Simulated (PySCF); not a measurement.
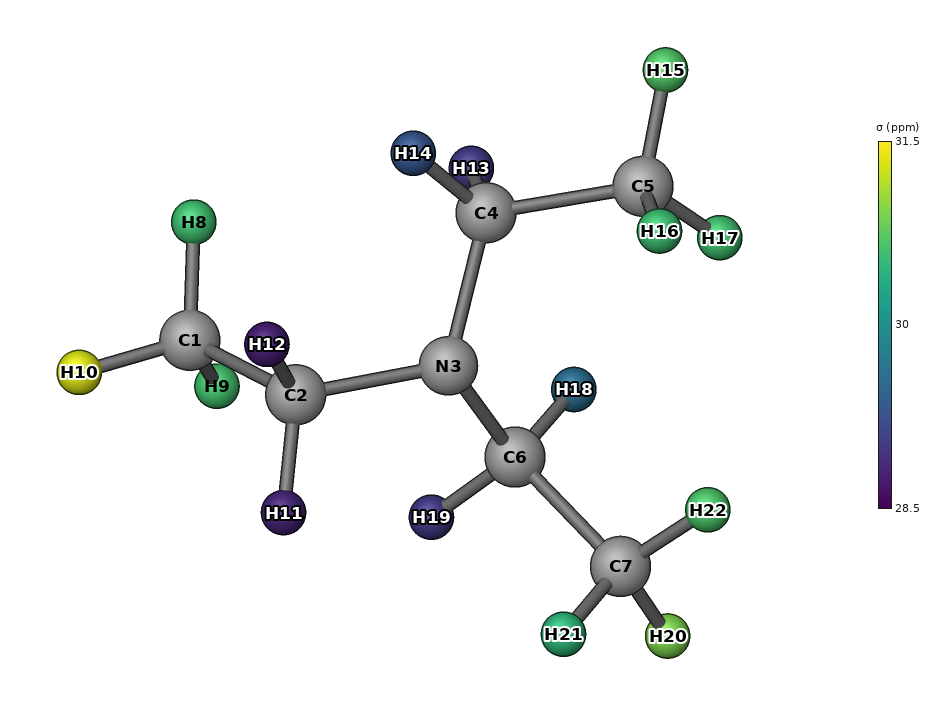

Atoms are coloured by their isotropic NMR shieldings (H only, the others grey). The computed structure is the end point of a GFN2-xTB optimisation. No frequency run is at hand to confirm it as a minimum. Properties computed with GIAO PBE0/pcSseg-1 NMR shielding, non-relativistic, gas phase (PySCF 2.14.0).

### Which H atom is the most shielded (lowest chemical shift)?

H10 (31.32 ppm).

### Which H atom is the least shielded (highest chemical shift)?

H12 (28.77 ppm).

### How wide is the range of H shifts?

2.55 ppm.

Give the isotropic NMR shieldings of the H atoms atom by atom.

```
atom  σ (ppm)
  H8    30.59
  H9    30.62
 H10    31.32
 H11    28.84
 H12    28.77
 H13    29.04
 H14    29.32
 H15    30.69
 H16    30.58
 H17    30.61
 H18    29.57
 H19    29.03
 H20    30.92
 H21    30.47
 H22    30.67
```

Time and hardware: the PBE0/pcSseg-1 NMR shielding run behind this (22 atoms in its input) needed 28 s of wall time on one thread (processor not recorded).
